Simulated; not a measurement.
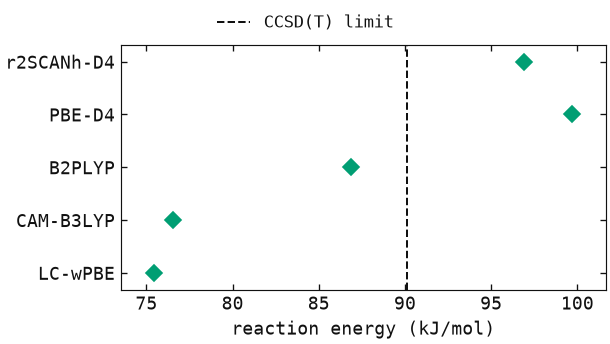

Electronic reaction energy of CH₄GeOS (C[O][Ge][SH]) [singlet] + H₂ ([H][H]) → CH₄GeO (C[O][GeH]) [singlet] + H₂S (S) (SMILES in brackets) at several levels (functionals in def2-TZVPP unless a basis is named), isolated molecules at PBE0-D4 triple-zeta geometries, minima by their frequencies, no zero-point or thermal terms. The line is frozen-core CCSD(T) at the basis limit (MP2 extrapolated from triple and quadruple zeta, plus CCSD(T) less MP2 in a smaller set). B2PLYP holds a correlation term that converges slowly with the basis, so part of the distance to the limit is basis error. No dispersion term is added to B2PLYP, CAM-B3LYP and LC-wPBE. The limit lies 6.4 kJ/mol from CCSD(T)/def2-TZVPP, so the line itself is uncertain by a part of that.

### What range do the values span, the line included?

From 75.5 kJ/mol (LC-wPBE) to 99.7 kJ/mol (PBE-D4).

### Which level comes closest to the line (CCSD(T) limit), and which misses most?

Closest B2PLYP (86.8 kJ/mol), against 90.1 kJ/mol; farthest LC-wPBE (75.5 kJ/mol).

Known limits of this run: no scalar relativity up to krypton; outer-core shells are correlated without core-valence functions, which makes the correlated values less sure; one conformer of each flexible molecule.
